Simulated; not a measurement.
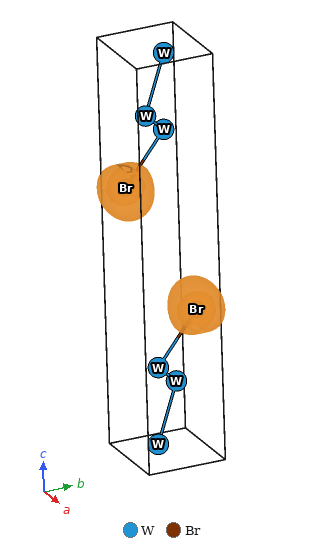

The picture shows: W3Br. Isosurface of the electron localisation function at 0.8 (orange), seen at an oblique angle. Core shells and regions of very low density are left out. Sticks mark near contacts.

Space group P2₁/m; a generated structure, not necessarily the stable one; changed on purpose from its base cell (the structure that the rattled cell fell into).

The calculation used DFT PBE, scalar-relativistic, plane waves, PAW.

**Describe the localisation domains.**

The surface consists of two regions wrapped around Br (the valence shell of each), counted in one cell of 8 atoms. Regions shared between cells count once.

Values along some short contacts:
W–Br (2.58 Å): the ELF is about 0.45 at the midpoint. W–W (2.72 Å): the ELF is about 0.45 at the midpoint.

Time and hardware: the PBE cell relaxation behind this (8 atoms in its input) needed 7.8 min of wall time on one thread of Intel Xeon at 2.5 GHz (Skylake/Cascade Lake), with a peak memory of 0.77 GiB. The host was shared, so the time is rough. The program was a development build.
